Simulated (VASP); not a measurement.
# Band structure of 1T-TiS₂ monolayer, by element

1T-TiS₂ monolayer, a = 3.358 Å in the plane. Calculated in VASP with the PBE functional (a plane-wave cutoff of 350 eV and 12 × 12 × 1 k-points). The size of the dots shows how much of each state lies on each element, as shares of the weight projected on atoms.

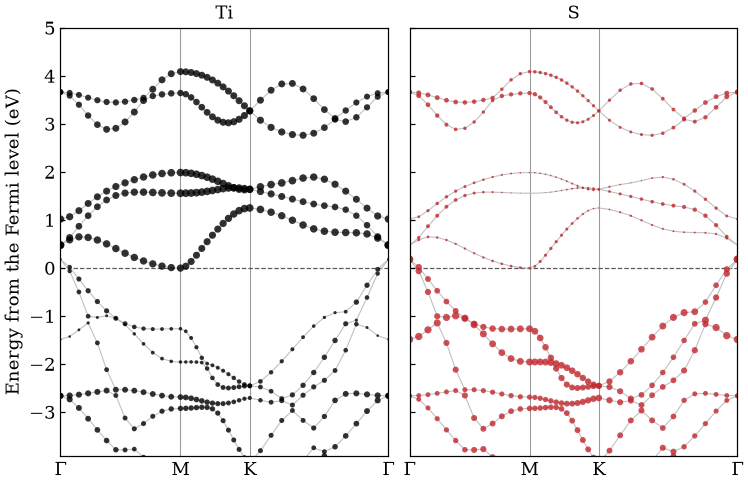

Within 0.3 eV of the Fermi level the states on these lines have 55 % of their weight on Ti and 45 % on S.

The run (VASP, SCF and bands, PBE+D3(BJ), TiS2, 3 atoms, k-mesh 12×12×1, cutoff 350 eV) took 8.8 s on 4 MPI ranks of Intel Xeon 6975P-C (Granite Rapids), shared host.
